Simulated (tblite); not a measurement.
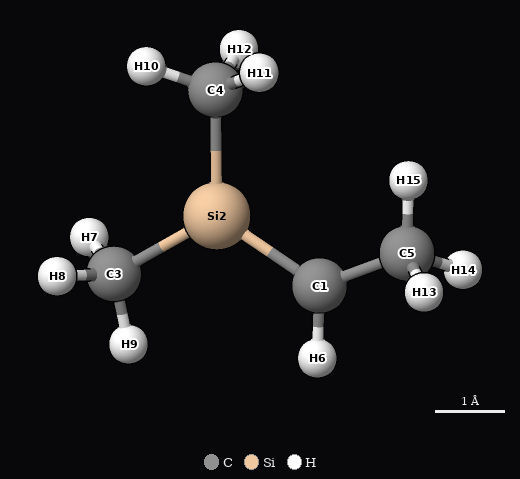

Fig. 1: The structure (ball-and-stick view, seen at a tilt; atoms are numbered from 1 in the order of the input).

Frequency calculation of C4H10Si (charge +1)

System: C4H10Si, charge +1, multiplicity 2.
Method: GFN2-xTB harmonic vibrations, gas phase (tblite 0.8.0).

## Input
```
{"job": {"kind": "ir", "xc": "GFN2-xTB", "basis": "xTB"}, "charge": 1, "multiplicity": 2}
C      1.328968    -0.240113    -0.194588
Si    -0.296759     0.591832    -0.008771
C     -0.793348     1.862890    -1.298525
C     -1.423825     0.190642     1.441045
C      1.909511    -1.234764     0.710090
H      1.945101     0.012051    -1.051465
H     -1.096471     2.799933    -0.832733
H     -1.639515     1.514000    -1.889109
H      0.018528     2.084936    -1.990005
H     -2.471674     0.337290     1.178525
H     -1.311659    -0.838441     1.780218
H     -1.214854     0.838485     2.291852
H      2.139498    -2.152025     0.156690
H      2.889207    -0.891813     1.061086
H      1.285348    -1.475036     1.564992
```

The first line tells a small driver script what to run in tblite; the rest is the geometry in Å.

Launch command:
```bash
OMP_NUM_THREADS=1 python <driver script> task.json out
```

## What the program printed
```
mode    cm-1     km/mol
  1     -15.2      0.06
  2      49.9      0.00
  3      68.0      0.11
  4     120.4      3.24
  5     133.9      6.55
  6     157.9      6.16
  7     212.6     12.57
  8     322.6     20.11
  9     589.2     11.64
 10     645.7      1.42
 11     771.0      0.29
 12     788.4      2.22
 13     791.9      5.16
 14     831.2    109.98
 15     862.4    151.68
 16     881.8    267.18
 17     888.3     15.06
 18    1005.2      8.71
 19    1176.4      7.08
 20    1289.8      7.54
 21    1338.4    126.35
 22    1355.2     78.68
 23    1360.9     24.63
 24    1385.4     15.98
 25    1411.8      1.01
 26    1412.7     16.96
 27    1416.0      8.59
 28    1419.2     12.96
 29    1445.1     22.91
 30    2911.6      5.65
 31    2954.0     10.41
 32    3006.4      9.15
 33    3011.5      7.30
 34    3012.8     10.15
 35    3014.1      2.84
 36    3016.9      4.06
 37    3019.9      9.03
 38    3021.8      6.49
 39    3065.6      5.46
ZPE 324.076  H(298)-E 350.817  G(298)-E 234.079 kJ/mol  S 391.54 J/(mol K)
```

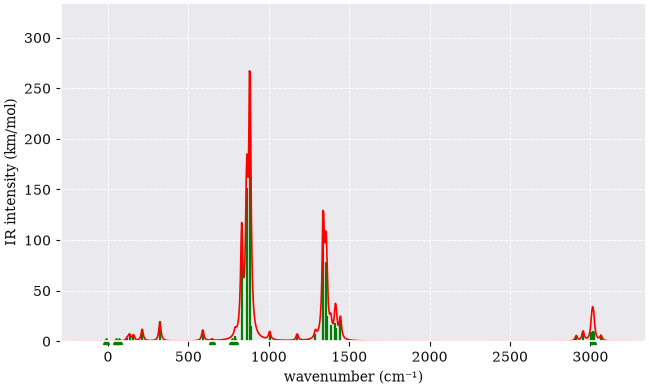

Fig. 2: Harmonic infrared spectrum, unscaled: sticks (degenerate modes added up, dark ones marked on the axis) with a Lorentzian envelope of 16 cm⁻¹ full width, scaled to the tallest stick; imaginary modes are drawn at negative wavenumbers. 39 modes from 15i to 3066 cm⁻¹, 1 imaginary beyond 8i (15i cm⁻¹): not a clean minimum; so soft a mode can be a shallow saddle, an incomplete relaxation or noise of the force constants. The strongest line is at 882 cm⁻¹ (267 km/mol).

## Key numbers

- outcome: converged
- total energy: −405.2636 eV
- zero-point energy: 77.4560 kcal/mol
- hardware: 1 CPU thread, shared host
- peak memory: 0.57 GiB

Run time: the GFN2-xTB harmonic vibrations run behind this (15 atoms in its input) took 0.35 s on one thread of Arm Neoverse V2. The machine was shared with other jobs, which can slow a run.
